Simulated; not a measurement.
# HgGe2Ru2: one candidate structure

Aim: relax HgGe2Ru2 from this start, ThCr2Si2 type (I4/mmm, No. 139), and see where it ends.

Method: DFT PBE, scalar-relativistic, plane waves, PAW.

## 1. Starting point

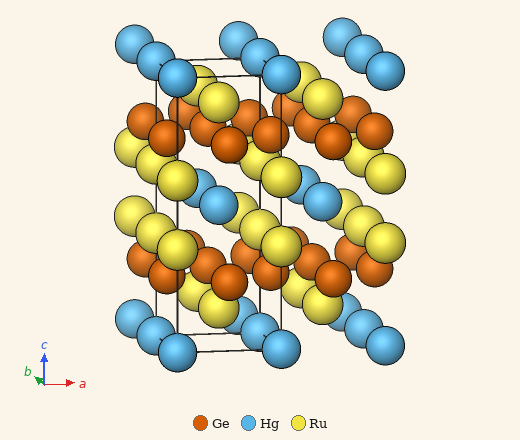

Start, viewed slightly off an axis; germanium orange, mercury blue, ruthenium yellow. 2×2×1 cells are drawn. Atoms on the faces are drawn again on the opposite ones. The cell drawn here is the conventional one.

As a file:

```cif
data_structure
_symmetry_space_group_name_H-M 'P 1'
_symmetry_Int_Tables_number 1
_cell_length_a 5.9797
_cell_length_b 5.9797
_cell_length_c 5.9797
_cell_angle_alpha 140.794
_cell_angle_beta 140.794
_cell_angle_gamma 56.650
_cell_volume 84.74
loop_
_atom_site_label
_atom_site_type_symbol
_atom_site_fract_x
_atom_site_fract_y
_atom_site_fract_z
_atom_site_occupancy
Ge1 Ge 0.25000 0.75000 0.50000 1
Ge2 Ge 0.75000 0.25000 0.50000 1
Hg1 Hg 0.00000 0.00000 0.00000 1
Ru1 Ru 0.62600 0.62600 0.00000 1
Ru2 Ru 0.37400 0.37400 0.00000 1
```

## 2. A first look at the start

File input.yaml:

```yaml
crystal:
  lattice:
    - [-2.0062029545, 2.0062029545, 5.2637998312]
    - [2.0062029545, -2.0062029545, 5.2637998312]
    - [2.0062029545, 2.0062029545, -5.2637998312]
  atoms:
    - { symbol: Ge, position: [0.25, 0.75, 0.5] }
    - { symbol: Ge, position: [0.75, 0.25, 0.5] }
    - { symbol: Hg, position: [0.0, 0.0, 0.0] }
    - { symbol: Ru, position: [0.626, 0.626, 0.0] }
    - { symbol: Ru, position: [0.374, 0.374, 0.0] }
basis:
  ecutwfc: 420
kpoints:
  mp_grid: { grid: [6, 6, 6] }
hamiltonian:
  xc: pbe
scf:
  occupations: { method: gaussian, width: 0.1 }
  lower_state_search: "off"
output:
  forces: true
  stress: true
  eigenvalues: true
```

Command:

```bash
> dft run input.yaml --threads 1 --pin off --max-ram 2560MiB --backend cpu --events-out ev --progress --plain --runs-dir out
```

Log (excerpt; [...] marks lines left out):

```text
[...]
SCF converged after 8 iterations
Free energy (F): -34159.711423 eV
[...]
E sigma→0 (E₀):  -34159.705696 eV
Entropy (-TS):   -0.011454 eV (-2.291 meV/atom)
Fermi energy:    16.304552 eV
[...]
--- Forces (eV/Å), atoms counted from 1 ---
  atom   1  Ge    -0.00000000    -0.00000000     0.00000000
  atom   2  Ge    -0.00000000    -0.00000000     0.00000000
  atom   3  Hg     0.00000000     0.00000000    -0.00000000
  atom   4  Ru     0.00000000    -0.00000000    -2.71156372
  atom   5  Ru     0.00000000     0.00000000     2.71156372
[...]
--- Stress (GPa, compression-positive) ---
        6.501876      -0.000000      -0.000000
       -0.000000       6.501876      -0.000000
        0.000000       0.000000      14.763011
  P = ⅓ Tr σ = 9.2556 GPa (92.556 kbar)
--- Band table (eV; the first three rows and the last of 30) ---
[...]
```

Wall time 6.6 s (1 thread of Arm Neoverse V2, shared host); peak memory 0.4 GiB.

The probe gives pressure 9.3 GPa, largest force 2.71 eV/Å, gap on this mesh none (metal). Stress or forces are large, so a loose relaxation on a coarse mesh comes first.

[end of part 1 of 3]
